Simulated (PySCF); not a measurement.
## NMR shielding calculation, with input and output: CH7BClNSi

The run: NMR shielding calculation of CH7BClNSi, SMILES NB(Cl)C[SiH3]. Method and program: GIAO KT3/pcSseg-2 NMR shielding, non-relativistic, gas phase (PySCF 2.14.0).

The geometry comes from this level: PBE0-D3(BJ)/def2-SVP. Figures and captions count atoms from 1; the log counts them from 0 in places.

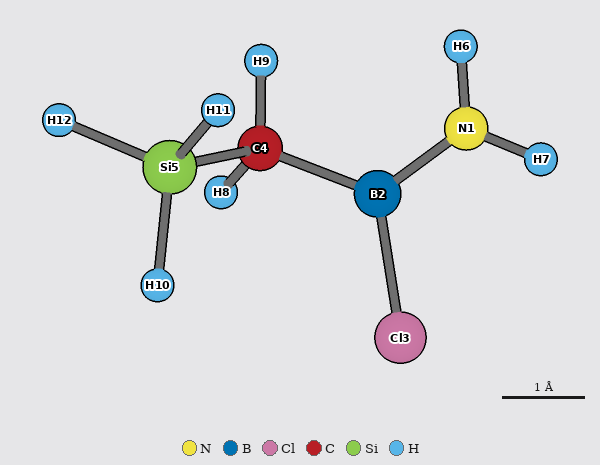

**Figure 1.** The input geometry (ball-and-stick view, seen at a tilt; atoms are numbered from 1 in the order of the input). Bond lengths as drawn: B–C 1.57 Å, B–Cl 1.79 Å, B–N 1.39 Å, C–H 1.10 Å, C–Si 1.89 Å, H–N 1.01 Å and H–Si 1.49 to 1.50 Å.

## Summary

- outcome: converged
- total energy: −879.136679 hartree
- HOMO: −6.99 eV
- LUMO: −0.74 eV
- dipole moment: 2.62 D
- isotropic shielding, N: 162.9 ppm
- isotropic shielding, B: 61.2 ppm
- isotropic shielding, Cl: 836.3 ppm
- isotropic shielding, C: 177.0 ppm
- isotropic shielding, Si: 421.3 ppm
- hardware: 1 CPU thread, shared host
- wall time: 52 s
- peak memory: 0.95 GiB

## Input
```
{"job": {"kind": "nmr", "xc": "KT3", "basis": "pcSseg-2", "pop": false}, "charge": 0, "multiplicity": 1}
N     -2.002301     0.218711     0.686954
B     -1.003660    -0.580323     0.134289
Cl    -1.462535    -1.630379    -1.238785
C      0.486210    -0.563221     0.616309
Si     1.567838     0.485075    -0.521045
H     -1.832892     0.848104     1.459785
H     -2.951936     0.224660     0.339304
H      0.906969    -1.581871     0.606206
H      0.582911    -0.162022     1.639068
H      1.570520    -0.067020    -1.908300
H      1.052198     1.889328    -0.568516
H      2.976939     0.524890    -0.018896
```

The first line tells a small driver script what to run in PySCF; the rest is the geometry in Å.

Command:
```bash
OMP_NUM_THREADS=1 python <driver script> task.json out
```

## Log
```
coarse grid: 10824 points
cycle   1  E = -879.0237916691  dE =  1.958e-01  |g| = 6.187e-01  |ddm| = 2.300e+00
cycle   2  E = -878.8975177943  dE =  1.263e-01  |g| = 9.284e-01  |ddm| = 1.197e+00
cycle   3  E = -879.1123926692  dE = -2.149e-01  |g| = 1.355e-01  |ddm| = 7.846e-01
cycle   4  E = -879.1170220244  dE = -4.629e-03  |g| = 3.957e-02  |ddm| = 1.550e-01
cycle   5  E = -879.1173725992  dE = -3.506e-04  |g| = 1.194e-02  |ddm| = 4.341e-02
cycle   6  E = -879.1174060522  dE = -3.345e-05  |g| = 4.722e-03  |ddm| = 1.139e-02
cycle   7  E = -879.1174113268  dE = -5.275e-06  |g| = 1.029e-03  |ddm| = 3.907e-03
final grid: 94688 points
cycle   8  E = -879.1366325413  dE = -3.010e-04  |g| = 2.305e-02  |ddm| = 8.587e-02
cycle   9  E = -879.1366020491  dE =  3.049e-05  |g| = 2.012e-02  |ddm| = 3.010e-02
cycle  10  E = -879.1366677433  dE = -6.569e-05  |g| = 6.343e-03  |ddm| = 2.369e-02
cycle  11  E = -879.1366786484  dE = -1.091e-05  |g| = 1.328e-03  |ddm| = 6.340e-03
cycle  12  E = -879.1366790837  dE = -4.353e-07  |g| = 1.960e-04  |ddm| = 1.221e-03
cycle  13  E = -879.1366790889  dE = -5.161e-09  |g| = 1.012e-04  |ddm| = 1.705e-04
cycle  14  E = -879.1366790913  dE = -2.446e-09  |g| = 2.652e-05  |ddm| = 8.675e-05
cycle  15  E = -879.1366790915  dE = -1.614e-10  |g| = 6.577e-06  |ddm| = 2.507e-05
```

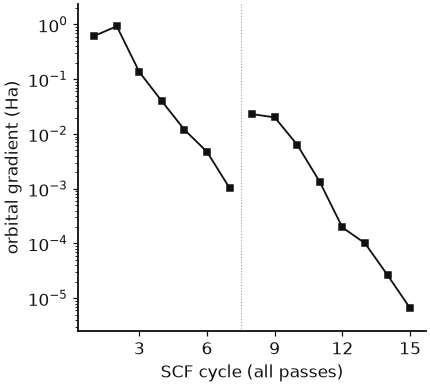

**Figure 2.** Convergence of the self-consistent field: orbital gradient against the SCF cycle. The dotted line marks the change from a coarse to the final integration grid. The first 7 cycles use a coarse grid, the final grid takes over at cycle 8, and the field converges after 15 cycles in all.

```
converged SCF energy = -879.1366790915

GIAO shielding tensors (ppm)
atom      isotropic    diamagn.    paramagn.     s11        s22        s33       span
  0 N      162.948     316.803    -153.855     87.215    186.893    214.735    127.520
  1 B       61.212     195.339    -134.127     28.146     62.403     93.088     64.942
  2 Cl     836.294    1150.524    -314.230    653.459    901.235    954.189    300.730
  3 C      176.953     247.166     -70.213    163.250    172.081    195.529     32.280
  4 Si     421.310     880.326    -459.016    394.708    398.277    470.945     76.237
  5 H       27.855      32.198      -4.343     22.776     25.591     35.198     12.422
  6 H       27.747      29.856      -2.108     22.516     25.460     35.267     12.750
  7 H       30.622      29.905       0.717     26.836     29.130     35.899      9.063
  8 H       30.822      31.495      -0.673     26.679     29.021     36.765     10.086
  9 H       27.336      29.445      -2.109     23.915     26.809     31.285      7.370
 10 H       27.630      30.004      -2.374     24.542     26.228     32.121      7.578
 11 H       27.371      28.585      -1.215     24.449     25.028     32.634      8.185
```

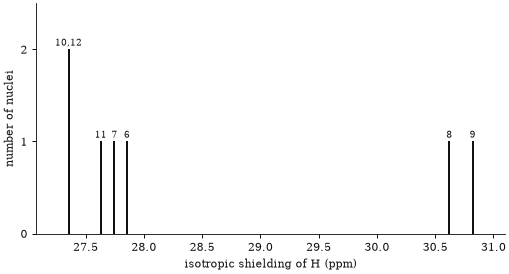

**Figure 3.** Isotropic shieldings of the hydrogen nuclei in this fixed geometry, labelled by atom number; shielding grows to the right, so chemical shift grows to the left. The least shielded is H10 (27.3 ppm), the most shielded H9 (30.8 ppm).

Hardware: one thread of Arm Neoverse V1. The machine was shared with other jobs.
